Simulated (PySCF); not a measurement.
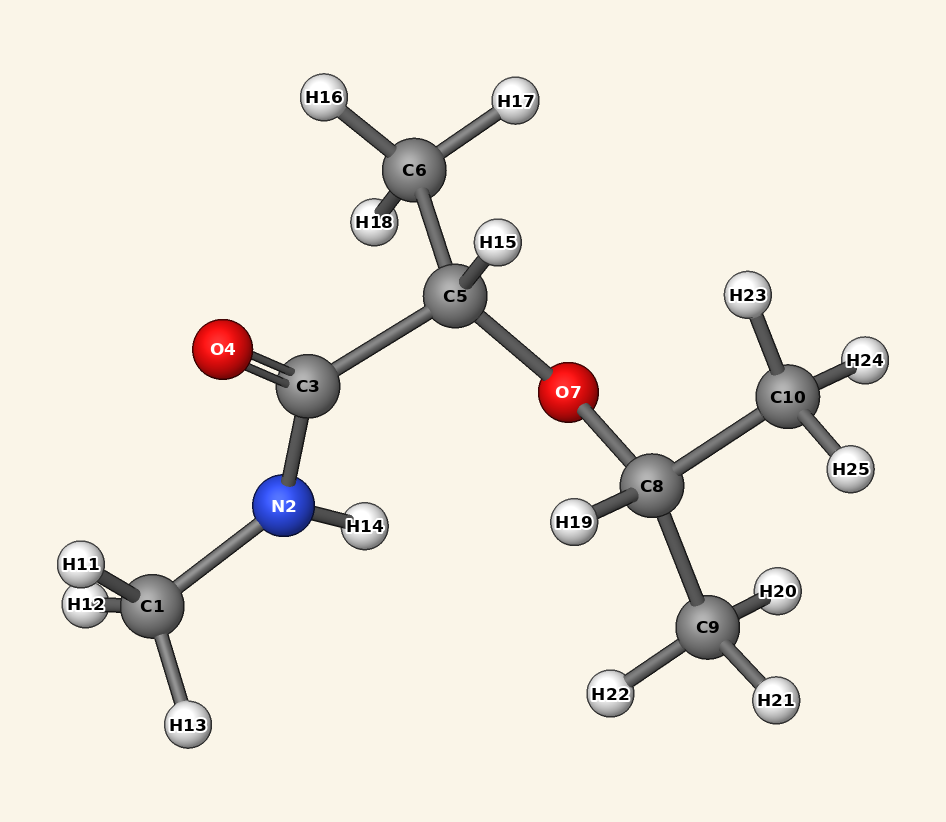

The questions are on isotropic NMR shieldings of the C atoms. The geometry was computed by an optimisation with GFN2-xTB. No frequency run is at hand to confirm it as a minimum. Level of theory: GIAO PBE0/pcSseg-1 NMR shielding, non-relativistic, gas phase (PySCF 2.14.0).

Give the isotropic NMR shieldings of the C atoms atom by atom.

```tsv
atom	σ (ppm)
C1	161.5
C3	11.3
C5	107.5
C6	163.7
C8	113.3
C9	160.9
C10	165.1
```

Cost: the PBE0/pcSseg-1 NMR shielding run behind this (25 atoms in its input) needed 46 s (wall time) on one thread (processor not recorded).
